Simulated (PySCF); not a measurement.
## Electronic structure of C$_{6}$H$_{12}$O$_{2}$ in real space

```json
{"atom": "C", "x (Å)": "-2.1958", "y (Å)": "-1.2322", "z (Å)": "-0.1122"}
{"atom": "C", "x (Å)": "-1.6893", "y (Å)": "0.0381", "z (Å)": "-0.7849"}
{"atom": "C", "x (Å)": "-0.5796", "y (Å)": "0.6888", "z (Å)": "0.0232"}
{"atom": "C", "x (Å)": "0.1245", "y (Å)": "1.9031", "z (Å)": "-0.5985"}
{"atom": "O", "x (Å)": "1.3779", "y (Å)": "1.2153", "z (Å)": "-0.6166"}
{"atom": "C", "x (Å)": "0.8087", "y (Å)": "0.0369", "z (Å)": "-0.0419"}
{"atom": "O", "x (Å)": "1.3101", "y (Å)": "-0.2877", "z (Å)": "1.2047"}
{"atom": "C", "x (Å)": "2.6527", "y (Å)": "-0.7282", "z (Å)": "1.1722"}
{"atom": "H", "x (Å)": "-2.9667", "y (Å)": "-1.7036", "z (Å)": "-0.7167"}
{"atom": "H", "x (Å)": "-2.6148", "y (Å)": "-1.0017", "z (Å)": "0.8641"}
{"atom": "H", "x (Å)": "-1.3814", "y (Å)": "-1.9389", "z (Å)": "0.0260"}
{"atom": "H", "x (Å)": "-2.5102", "y (Å)": "0.7514", "z (Å)": "-0.8907"}
{"atom": "H", "x (Å)": "-1.3168", "y (Å)": "-0.1947", "z (Å)": "-1.7852"}
{"atom": "H", "x (Å)": "-0.8872", "y (Å)": "0.8448", "z (Å)": "1.0569"}
{"atom": "H", "x (Å)": "0.1653", "y (Å)": "2.8030", "z (Å)": "0.0194"}
{"atom": "H", "x (Å)": "-0.2001", "y (Å)": "2.1587", "z (Å)": "-1.6109"}
{"atom": "H", "x (Å)": "0.9179", "y (Å)": "-0.8132", "z (Å)": "-0.7394"}
{"atom": "H", "x (Å)": "2.9415", "y (Å)": "-0.9069", "z (Å)": "2.2051"}
{"atom": "H", "x (Å)": "3.2978", "y (Å)": "0.0339", "z (Å)": "0.7271"}
{"atom": "H", "x (Å)": "2.7405", "y (Å)": "-1.6563", "z (Å)": "0.5951"}
```

Geometry: GFN2-xTB.

All numbers below come from PBE0/pcSseg-1, SCF density, gas phase, non-relativistic (PySCF).

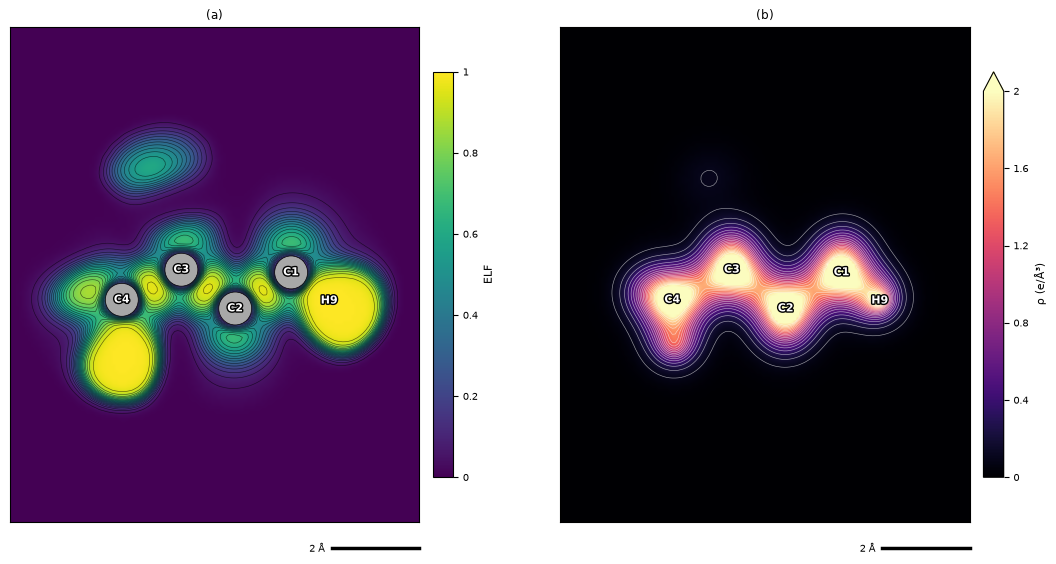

Figure 1. (a) ELF; (b) total electron density on the plane of atoms C1, C2 and C3. Grey discs cover the atomic cores in the ELF map.

> Read the bonding off the picture.

Atoms in the plane: C and H. C–C (1.52 Å): ρ at the midpoint is about 1.7 e/Å³; the ELF peaks at about 0.95 between the atoms; a covalent bond. C–H (1.09 Å): the density is about 2 e/Å³ at the midpoint; the ELF climbs to about 1 towards the hydrogen, as it does in any bond to H: a covalent bond by its length.

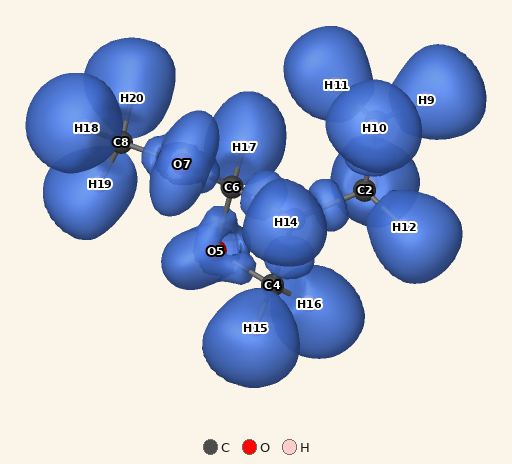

Figure 2. Isosurface of the electron localisation function at 0.75 (blue), seen at a tilt. Core shells and regions of very low density are left out.

> Describe the localisation domains.

The surface consists of four regions between bonded C–C atoms (shared pairs), twelve regions around hydrogen nuclei and two regions on O in which the atom's valence shell and bonds are merged. Along the contacts the grid gives the following. C–O (1.38 Å): the ELF peaks at about 0.90 between the atoms; a shared but strongly polarised pair.

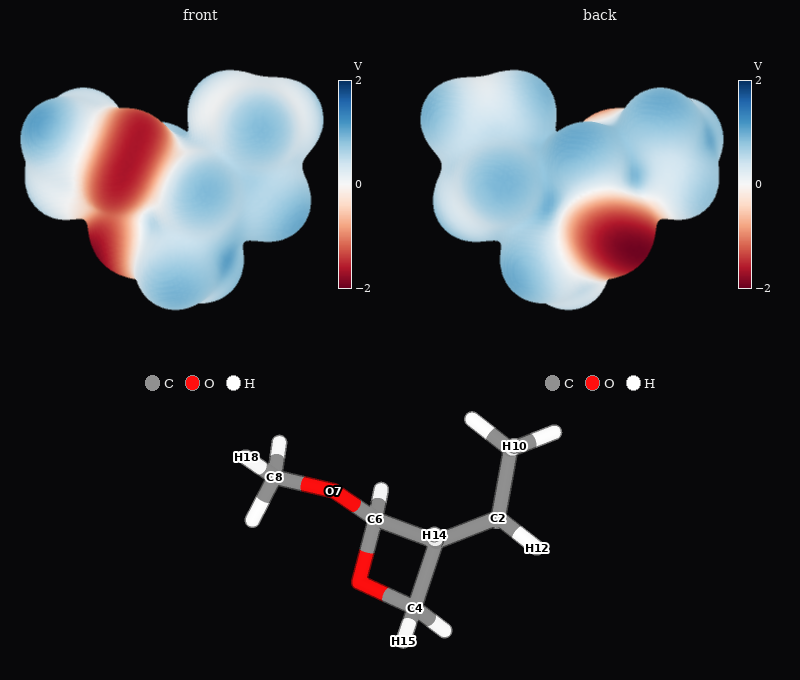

Figure 3. The molecular electrostatic potential painted on the density surface at 0.004 e/bohr³, seen from the front and from behind; red is negative and blue positive. The bare structure is drawn below in the same view.

> Where is the surface potential most negative and most positive?

The most negative region (about −1.9 V) lies over O5, the most positive (about +1.0 V) over C4, H17 and H18. O5 is a likely acceptor of a hydrogen bond.

> How polar is the molecule by this calculation?

Its dipole moment is 1.18 D.

The PBE0/pcSseg-1 NMR shielding run behind this (20 atoms in its input) needed 39 s (wall time) on one thread of Intel Xeon Platinum 8488C, with a peak memory of 0.82 GiB. The host was shared, so the time is rough.
